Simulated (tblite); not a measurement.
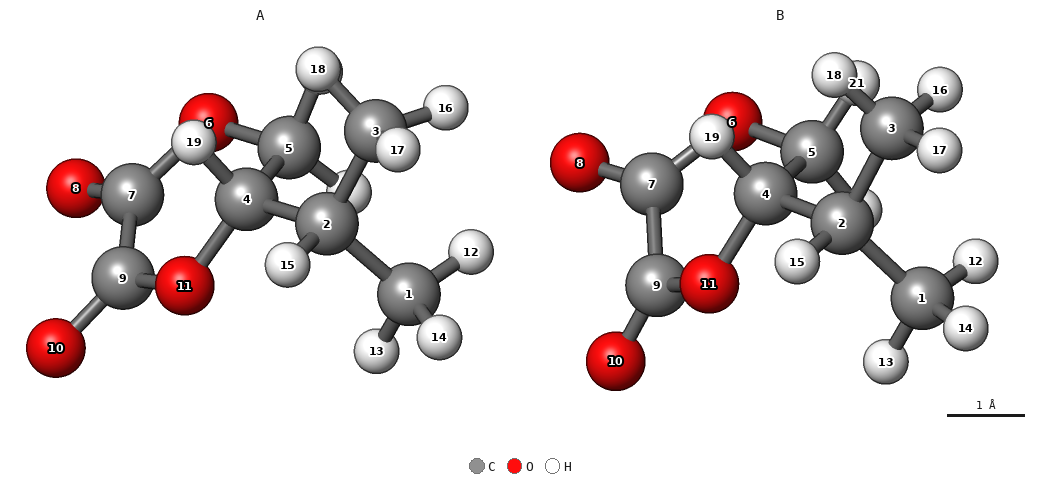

Two geometries of C₇H₁₀O₄, drawn at one scale. One is the start of a relaxation, the other its converged end. A ball-and-stick model, seen from a free direction.

These are results of GFN2-xTB geometry optimisation, gas phase (tblite 0.8.0), not measurements. 

> Which one is relaxed?

Structure B is the relaxed one. The energy falls by 0.924 eV in 62 geometry steps. The atom that moves furthest after the best rigid fit is an O atom (0.63 Å). Largest moves by element: O 0.63 Å, H 0.44 Å, C 0.22 Å. Among the contacts that change: C–O 1.280 → 1.196 Å, C–C 1.470 → 1.546 Å, C–O 1.401 → 1.342 Å, C–O 1.249 → 1.195 Å. Bond angles that change, for instance: C–C–O 123.1° → 116.8°, C–C–O 113.4° → 107.8°, O–C–O 116.1° → 121.4°. Groups turn about C–C by about 30°, C–C by about 25°, C–O by about 20°.

The GFN2-xTB geometry optimisation behind this (21 atoms in its input) took 0.51 s of wall time on one thread of Arm Neoverse V1, with a peak memory of 0.18 GiB. The host was shared, so the time is rough.
